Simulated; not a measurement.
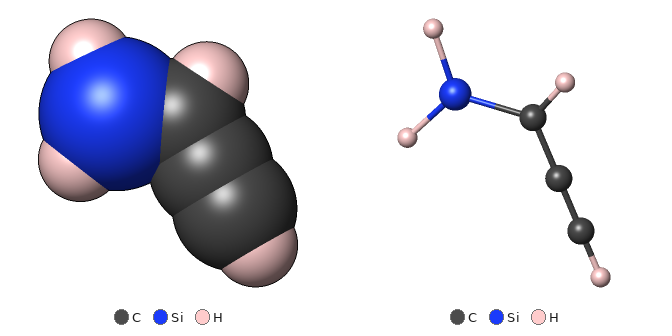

Two views of one molecule.

Computed geometry: PBE0-D4/def2-TZVP optimisation. No frequency run is at hand to confirm it as a minimum.

Identify the structure.

It has 8 atoms: 3 carbon, 4 hydrogen and 1 silicon (C₃H₄Si). The point group is Cs. All atoms lie on one plane. Coordination: 2 C linear; 1 Si trigonal planar; 1 C trigonal planar.

The parts below concern this one geometry. Atoms keep their numbers from picture to picture.

**Dipole moment**

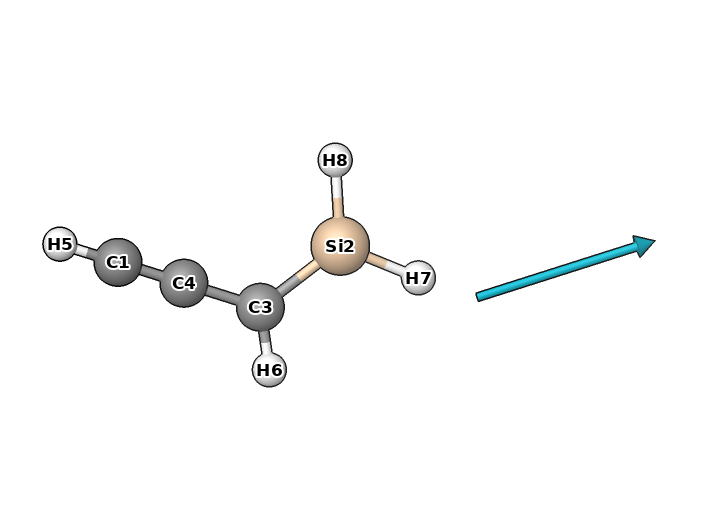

The arrow beside the molecule shows the direction of the dipole moment, from the negative to the positive end (its length means nothing). No frequency run is at hand to confirm it as a minimum. Method: RKS PBE0-D4/def2-TZVP.

> How large is the dipole moment?

1.59 D; it points from the side of H5 to the side of H7 (the outermost atoms at the two ends).

**Electronic properties**

No frequency run is at hand to confirm it as a minimum. Properties computed with RKS PBE0-D4/def2-TZVPP.

> Estimate the HOMO–LUMO gap.

4.31 eV.

> Estimate the HOMO energy (Kohn–Sham orbital).

−6.21 eV.

> What is the dispersion correction?

−13.2 kJ/mol.

**Charges**

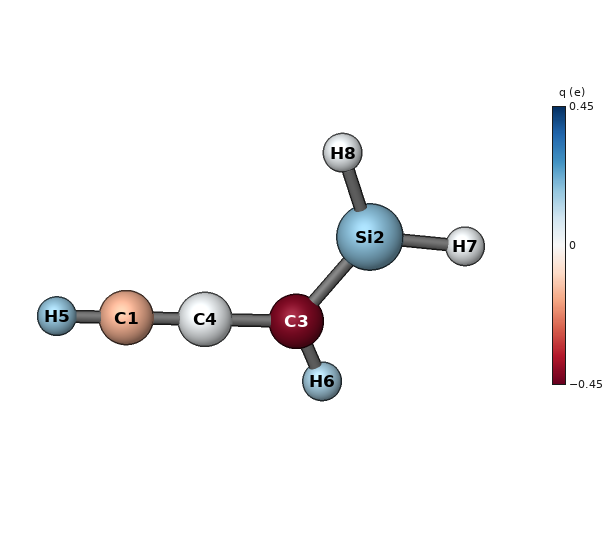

Atoms are coloured by their Mulliken charges. No frequency run is at hand to confirm it as a minimum. Method: RKS PBE0-D4/def2-TZVP.

Give the Mulliken charges atom by atom.

| atom | value (e) |
| --- | --- |
| C1 | −0.16 |
| Si2 | 0.19 |
| C3 | −0.41 |
| C4 | 0.02 |
| H5 | 0.17 |
| H6 | 0.15 |
| H7 | 0.02 |
| H8 | 0.02 |

Mulliken values depend strongly on the basis set and can even reverse the polarity of a bond.

Wall times with 8 atoms in the input: PBE0-D4/def2-TZVPP, 2.9 s; PBE0-D4/def2-TZVP, 27 s. They ran on 2 threads of Arm Neoverse V1. Launch command: `dft run in.yaml --threads 2 --pin off --events-out ev --progress --plain --max-ram 4352MiB`. Each time covers all that its run computed. The hosts were shared with other jobs. The program was a development build.
